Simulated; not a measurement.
# SnH₆SO: geometry relaxation (part 2 of 2)

The same run, continued: SnH₆SO; RKS PBE/def2-SVP. The input holds or restrains some coordinates. It belongs to a series of runs on one base structure; here: pulled along the bonds that form and break, towards end B.

Geometry of the input (Å):
```
Sn 0.0000  0.0000  0.0000
O  0.0000  0.0000  2.3100
H  -0.9095  -0.2814  2.6471
H  1.6408  0.0000  -0.5794
H  -0.8195  1.4198  -0.5794
H  -0.8195  -1.4198  -0.5794
S  1.4301  -2.1716  0.8640
H  0.6450  -3.3249  0.7468
H  0.7327  -1.1126  2.0831
```

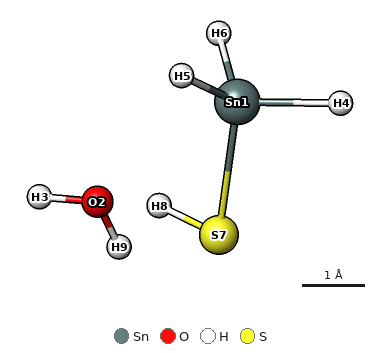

The geometry at step 10 of the log (ball-and-stick view, seen at a tilt; atoms are numbered from 1 in the order of the input).

Trajectory as extended XYZ (Å, eV, eV/Å), 19 frames, from step=1 to step=19:
```
9
Properties=species:S:1:pos:R:3:forces:R:3 step=1 energy=-18797.35036
Sn    0.0000    0.0000    0.0000    0.2906  -0.6852  -0.3171
O     0.0000    0.0000    2.3100   -0.3256  -1.0081  -0.9421
H    -0.9095   -0.2814    2.6471    1.1249   0.2290  -0.4448
H     1.6408    0.0000   -0.5794   -0.2091   0.7128  -0.0155
H    -0.8195    1.4198   -0.5794   -0.2330   0.3341   0.5329
H    -0.8195   -1.4198   -0.5794   -0.5029   0.4669  -0.1423
S     1.4301   -2.1716    0.8640    0.3669  -0.9218   1.2299
H     0.6450   -3.3249    0.7468    0.1300   0.8432   0.4559
H     0.7327   -1.1126    2.0831   -0.6417   0.0291  -0.3568
9
Properties=species:S:1:pos:R:3:forces:R:3 step=2 energy=-18797.27216
Sn    0.0502   -0.0781   -0.1543   -0.2023   0.1427   0.5290
O     0.0271   -0.0233    2.4744    0.9004  -1.7521  -1.6326
H    -0.9150   -0.2854    2.6504    0.7025  -0.2275  -0.0095
H     1.6464    0.0087   -0.5840    0.8490   0.7135  -0.6007
H    -0.8206    1.4209   -0.5726    0.0381  -0.1329   0.6686
H    -0.8295   -1.4207   -0.5853   -0.9986  -0.3117  -0.6725
S     1.4574   -2.2026    0.7269    0.1751  -0.6333   1.0865
H     0.6417   -3.3224    0.7503    0.0575   0.5426   0.1689
H     0.6424   -0.9876    2.2069   -1.5218   1.6587   0.4623
9
Properties=species:S:1:pos:R:3:forces:R:3 step=3 energy=-18797.33999
Sn    0.0971   -0.1537   -0.2722   -0.6809   0.7833   0.6646
O     0.0445   -0.0404    2.6044   -0.1084  -0.1959  -0.8686
H    -0.9094   -0.2951    2.6550    0.6295  -0.2021   0.0842
H     1.6746    0.0216   -0.6026    1.4112   0.7805  -0.8687
H    -0.8154    1.4111   -0.5576    0.2869  -0.5371   0.6679
H    -0.8538   -1.4356   -0.6047   -1.3184  -0.7009  -0.9407
S     1.4606   -2.2114    0.6009    0.2811  -0.7037   0.9727
H     0.6417   -3.3154    0.7494    0.0110   0.4688   0.0571
H     0.5603   -0.8717    2.3402   -0.5120   0.3072   0.2315
9
Properties=species:S:1:pos:R:3:forces:R:3 step=4 energy=-18797.69342
Sn    0.1549   -0.2643   -0.3768   -0.4672   0.5499   0.3073
O     0.0243   -0.0137    2.7229   -0.9281   0.9500  -0.2629
H    -0.9141   -0.3076    2.6863    0.4137  -0.0260   0.1338
H     1.7737    0.1102   -0.7221    0.2839   0.4616  -0.7273
H    -0.7624    1.3157   -0.4628    0.3046  -0.5813   0.5631
H    -0.9834   -1.4713   -0.7424   -0.5570  -0.0184  -0.8135
S     1.4521   -2.1872    0.5437    0.5114  -0.7764   1.0344
H     0.6234   -3.2684    0.7538   -0.0966   0.4346  -0.0016
H     0.5316   -0.8040    2.5102    0.5353  -0.9941  -0.2333
9
Properties=species:S:1:pos:R:3:forces:R:3 step=5 energy=-18798.17280
Sn    0.1991   -0.3534   -0.3851   -0.2928   0.5706  -0.0529
O    -0.0081    0.0240    2.7392    0.2821  -0.4041  -0.4842
H    -0.9248   -0.3139    2.7282    0.0543  -0.0567   0.0969
H     1.7774    0.1858   -0.8795   -0.2065   0.0760  -0.5584
H    -0.7060    1.2030   -0.3228    0.2222  -0.4726   0.5564
H    -1.0559   -1.4392   -0.9203    0.1254   0.1109  -0.4984
S     1.5087   -2.1993    0.6183   -0.0313  -0.6150   0.8686
H     0.5731   -3.2058    0.7681    0.1234   0.4486  -0.0220
H     0.5366   -0.7918    2.5667   -0.2769   0.3423   0.0941
9
Properties=species:S:1:pos:R:3:forces:R:3 step=6 energy=-18798.53533
Sn    0.2157   -0.3634   -0.4350   -0.1608   0.2781   0.0970
O    -0.0126    0.0228    2.6930    0.3870  -0.7090  -0.1170
H    -0.9241   -0.3271    2.7442    0.0819  -0.0024   0.0734
H     1.7329    0.1683   -1.0602   -0.1328   0.0984  -0.5023
H    -0.6812    1.1221   -0.1417    0.1380  -0.2812   0.3839
H    -0.9866   -1.4186   -1.0948    0.0712   0.0619  -0.4413
S     1.4919   -2.1551    0.6895   -0.0808  -0.5597   0.7155
H     0.5204   -3.1279    0.8193    0.1552   0.4178  -0.0552
H     0.5437   -0.8115    2.6984   -0.4590   0.6963  -0.1539
9
Properties=species:S:1:pos:R:3:forces:R:3 step=7 energy=-18798.78222
Sn    0.2515   -0.4061   -0.4180   -0.1575   0.4158  -0.3180
O    -0.0394    0.0497    2.6998    0.3518  -0.7638   0.0154
H    -0.9364   -0.3335    2.7796    0.0952   0.0619   0.0481
H     1.6689    0.1769   -1.2312   -0.1741  -0.0114  -0.2230
H    -0.6356    1.0341    0.0248    0.1381  -0.2781   0.2653
H    -0.9198   -1.3896   -1.2412    0.1166   0.0463  -0.1921
S     1.4991   -2.1671    0.7570   -0.1570  -0.4412   0.5597
H     0.4745   -3.0872    0.8199    0.2035   0.3213  -0.0261
H     0.5373   -0.7678    2.7220   -0.4166   0.6492  -0.1293
9
Properties=species:S:1:pos:R:3:forces:R:3 step=8 energy=-18798.90591
Sn    0.2790   -0.4290   -0.4409   -0.1979   0.3760  -0.3435
O    -0.0727    0.0648    2.6676    0.2895  -0.6414   0.2407
H    -0.9467   -0.3498    2.8169    0.1059   0.0744   0.0180
H     1.6167    0.1846   -1.3528   -0.0679  -0.0232  -0.0993
H    -0.5780    0.9410    0.1916    0.1105  -0.2139   0.0605
H    -0.8633   -1.3628   -1.3531    0.0596   0.0095  -0.0829
S     1.4844   -2.1692    0.8015    0.0424  -0.2288   0.3899
H     0.4411   -3.0518    0.8471    0.0321   0.1320  -0.0231
H     0.5396   -0.7184    2.7349   -0.3742   0.5154  -0.1604
9
Properties=species:S:1:pos:R:3:forces:R:3 step=9 energy=-18798.94136
Sn    0.3015   -0.4375   -0.4570   -0.1226   0.1232  -0.5828
O    -0.1046    0.0630    2.6474    0.3706  -0.2360   0.3358
H    -0.9306   -0.4001    2.8785    0.0162  -0.0648   0.0464
H     1.5837    0.1914   -1.4346    0.0139   0.0079   0.0258
H    -0.5597    0.8365    0.2862   -0.0104   0.0442   0.0386
H    -0.7847   -1.3492   -1.4619    0.0203  -0.0013   0.0317
S     1.4512   -2.1692    0.8429    0.1341  -0.1443   0.2520
H     0.3594   -2.9833    0.8573   -0.0183  -0.0009   0.0159
H     0.5839   -0.6418    2.7539   -0.4038   0.2721  -0.1635
9
Properties=species:S:1:pos:R:3:forces:R:3 step=10 energy=-18798.93081 accepted=F
Sn    0.3152   -0.4423   -0.4852   -0.1463   0.1533  -0.4940
O    -0.1554    0.0541    2.6113   -0.5947  -0.8032   0.8876
H    -0.9339   -0.3811    3.0701    0.9759   0.4788  -0.5346
H     1.6024    0.1925   -1.4462    0.0406   0.0119  -0.0261
H    -0.5342    0.8251    0.2862    0.0137   0.0207  -0.0012
H    -0.7661   -1.3623   -1.4796   -0.0127   0.0034  -0.0072
S     1.4626   -2.1765    0.8130    0.1377  -0.1113   0.2766
H     0.3545   -2.9666    0.8513   -0.0208  -0.0127   0.0250
H     0.5551   -0.6333    2.6919   -0.3933   0.2590  -0.1262
9
Properties=species:S:1:pos:R:3:forces:R:3 step=11 energy=-18798.94570
Sn    0.3057   -0.4393   -0.4780   -0.1133   0.1997  -0.4847
O    -0.1313    0.0517    2.6237    0.0614  -0.4651   0.4843
H    -0.9320   -0.3981    2.9724    0.2733   0.1330  -0.0923
H     1.5979    0.1926   -1.4413   -0.0031  -0.0070  -0.0022
H    -0.5404    0.8402    0.2839    0.0183  -0.0065  -0.0116
H    -0.7825   -1.3582   -1.4668   -0.0050   0.0010  -0.0065
S     1.4600   -2.1672    0.8222    0.1232  -0.1527   0.2690
H     0.3572   -2.9661    0.8721   -0.0023   0.0080   0.0148
H     0.5656   -0.6460    2.7248   -0.3524   0.2896  -0.1708
9
Properties=species:S:1:pos:R:3:forces:R:3 step=12 energy=-18798.94809
Sn    0.3147   -0.4395   -0.4894   -0.1273   0.1731  -0.4957
O    -0.1719    0.0377    2.6078   -0.0116  -0.5653   0.5765
H    -0.9237   -0.4017    3.0695    0.3581   0.2033  -0.2064
H     1.6066    0.1858   -1.4535    0.0211   0.0004  -0.0253
H    -0.5220    0.8419    0.2744    0.0186   0.0143   0.0091
H    -0.7781   -1.3549   -1.4756   -0.0080   0.0022  -0.0039
S     1.4699   -2.1698    0.8070    0.1073  -0.1320   0.2845
H     0.3556   -2.9510    0.8837    0.0049   0.0079   0.0174
H     0.5490   -0.6390    2.6891   -0.3631   0.2961  -0.1563
9
Properties=species:S:1:pos:R:3:forces:R:3 step=13 energy=-18798.96405
Sn    0.3272   -0.4346   -0.5178   -0.0715   0.2081  -0.4820
O    -0.2535   -0.0298    2.5737    0.1649  -0.4858   0.4775
H    -0.9325   -0.4624    3.1328    0.1340   0.1076  -0.1079
H     1.6100    0.1476   -1.5245   -0.0064  -0.0137  -0.0388
H    -0.4243    0.8759    0.2848    0.0287   0.0192  -0.0089
H    -0.8206   -1.3248   -1.4637   -0.0027   0.0086   0.0314
S     1.5124   -2.1462    0.7756    0.0248  -0.1561   0.2920
H     0.3702   -2.8595    1.0015    0.0646   0.0161  -0.0008
H     0.5112   -0.6567    2.6504   -0.3364   0.2960  -0.1626
9
Properties=species:S:1:pos:R:3:forces:R:3 step=14 energy=-18798.97007
Sn    0.3591   -0.4065   -0.5513   -0.1206   0.1456  -0.4762
O    -0.4042   -0.1376    2.5235    0.3525  -1.1165   1.1285
H    -0.9438   -0.5752    3.2418    0.4782   0.4763  -0.7422
H     1.6118    0.0764   -1.6604   -0.0922  -0.0328   0.0481
H    -0.2678    0.9627    0.2759    0.0835  -0.0312  -0.0326
H    -0.8769   -1.2833   -1.4033    0.0401   0.0873   0.0872
S     1.5494   -2.1019    0.7579   -0.1945  -0.3579   0.4054
H     0.4050   -2.7890    1.1165    0.3507   0.2723  -0.1477
H     0.4674   -0.6360    2.6124   -0.8977   0.5570  -0.2704
9
Properties=species:S:1:pos:R:3:forces:R:3 step=15 energy=-18798.97454
Sn    0.4047   -0.4259   -0.5459   -0.1627   0.2422  -0.5352
O    -0.5544   -0.2516    2.4749    0.7478  -1.0614   1.5627
H    -0.9067   -0.6361    3.3409    0.3806   0.5601  -1.2833
H     1.5898    0.0378   -1.7259   -0.0167  -0.0614  -0.0044
H    -0.1359    0.9905    0.2609    0.0803  -0.0101   0.0904
H    -0.9236   -1.2375   -1.3168    0.0931   0.0125   0.1012
S     1.6071   -2.0976    0.7829   -0.3012  -0.1984   0.2918
H     0.4136   -2.6961    1.1238    0.3503   0.1160  -0.0242
H     0.4054   -0.5740    2.5180   -1.1717   0.4005  -0.1989
9
Properties=species:S:1:pos:R:3:forces:R:3 step=16 energy=-18799.04957
Sn    0.4294   -0.4021   -0.5650   -0.1868   0.1755  -0.3344
O    -0.6210   -0.3368    2.4253    0.5712  -0.6140   0.8533
H    -0.9825   -0.7019    3.2734    0.1579   0.2586  -0.6423
H     1.5303   -0.0308   -1.8521   -0.0255  -0.0345   0.0046
H     0.0528    1.0273    0.3152    0.0637   0.0009  -0.0213
H    -0.9871   -1.1944   -1.1753    0.0816   0.0566   0.0586
S     1.6628   -2.0531    0.7609   -0.3008  -0.2571   0.3455
H     0.4794   -2.5739    1.2476    0.3890   0.1400  -0.1301
H     0.3359   -0.6247    2.4827   -0.7503   0.2740  -0.1339
9
Properties=species:S:1:pos:R:3:forces:R:3 step=17 energy=-18799.07448
Sn    0.4222   -0.3819   -0.5601   -0.0572   0.2446  -0.3181
O    -0.6506   -0.4547    2.4127    0.8578   0.0656  -0.1431
H    -1.0136   -0.8365    3.2248   -0.1396  -0.1543   0.2704
H     1.4859   -0.1144   -1.9061   -0.0073  -0.0386   0.0173
H     0.1815    1.1424    0.2206   -0.0032  -0.1179   0.0244
H    -1.0276   -1.1297   -1.1219   -0.0179   0.0269   0.0903
S     1.6632   -2.0024    0.7941   -0.1766  -0.2781   0.3018
H     0.5060   -2.5286    1.3298    0.3192   0.1966  -0.1538
H     0.3332   -0.5848    2.5189   -0.7751   0.0553  -0.0892
9
Properties=species:S:1:pos:R:3:forces:R:3 step=18 energy=-18799.08053
Sn    0.4539   -0.3709   -0.5794   -0.2783   0.1973  -0.1432
O    -0.6672   -0.4378    2.3802    0.9045  -0.2659   0.3086
H    -1.0918   -0.9200    3.1176    0.0553   0.0514  -0.1106
H     1.4751   -0.1981   -1.9808   -0.1428   0.0207   0.0928
H     0.2475    1.1314    0.2613    0.0977  -0.0745  -0.1360
H    -1.0938   -1.0744   -0.9508    0.2159   0.0585  -0.0201
S     1.7159   -1.9629    0.7876   -0.1566  -0.2990   0.2985
H     0.5515   -2.4316    1.3544    0.2975   0.1115  -0.1398
H     0.3090   -0.6261    2.5227   -0.9931   0.2000  -0.1502
9
Properties=species:S:1:pos:R:3:forces:R:3 step=19 energy=-18799.10368
Sn    0.4546   -0.3665   -0.5589   -0.1238   0.1699  -0.2206
O    -0.6788   -0.4487    2.3907    0.4950  -0.1054   0.1486
H    -1.0887   -1.0853    3.0050   -0.0702   0.0067   0.0095
H     1.3930   -0.2365   -2.0112    0.0022  -0.0222   0.0196
H     0.3646    1.1763    0.1971    0.0070   0.0392   0.0217
H    -1.0947   -1.0344   -0.9046   -0.0040  -0.0103   0.0127
S     1.7082   -1.9512    0.8226    0.1426  -0.1838   0.1244
H     0.5527   -2.3373    1.4338    0.0360  -0.0365  -0.0311
H     0.2890   -0.6071    2.5383   -0.4848   0.1425  -0.0847
```

Results in brief:

| quantity | value |
| --- | --- |
| outcome | converged under the restraints of the input |
| total energy | −18799.1037 eV |
| mean-field energy | −18799.1037 eV |
| largest force (length of the vector) at the end, held atoms and coordinates included | 0.527 eV/Å |
| hardware | 2 threads of Arm Neoverse V2, 24 GiB of memory available, shared host |
| wall time | 27 s (CPU time 51 s) |
| peak memory | 0.12 GiB |
